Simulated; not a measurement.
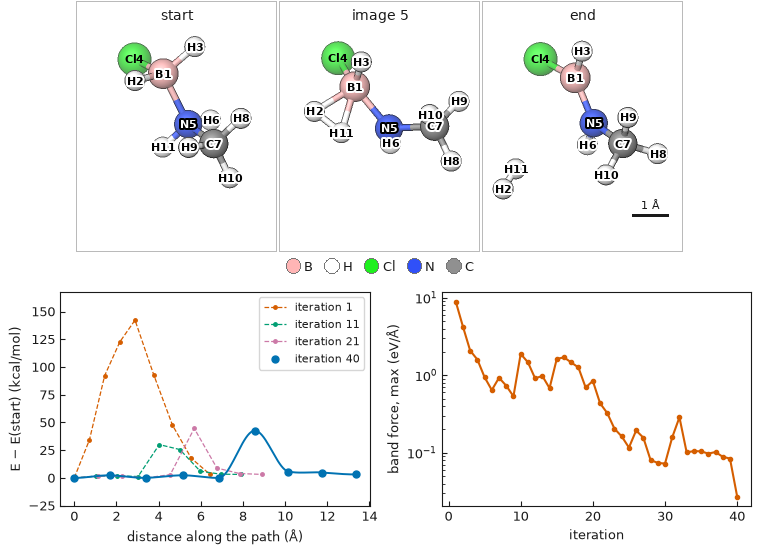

NEB run on CH7BClN. Images are numbered from 0 (start) to 8 (end). The plot follows the band through its iterations. A ball-and-stick model, seen from a free direction.

Computed with RKS PBE-D4/6-31G*. Settings: 7 movable images; climbing image; force threshold 0.05 eV/Å; iteration limit 60; starting path through a guess of the saddle point.

Judge this run.

Answer. The run is converged, with reservations. The band converged in 40 iterations. The largest component of the band force went from 9 to 0.027 eV/Å. The climbing image converged on the top of the path. Its vibrational analysis gives one imaginary mode (1221i cm⁻¹), as a transition state must have. The first iteration put the highest image at 142.2 kcal/mol. The energy climbs by 42.6 kcal/mol to image 5 and then falls by 39.5 kcal/mol, so the end point sits at +3.2 kcal/mol. The profile has 3 maxima (images 1, 3, 5) with a dip at image 2, 4 (+0.1 kcal/mol, 0.0 kcal/mol), so the process runs in steps.

The run took 13 min on 1 thread of Arm Neoverse V1 (shared host), peak memory 0.12 GiB.
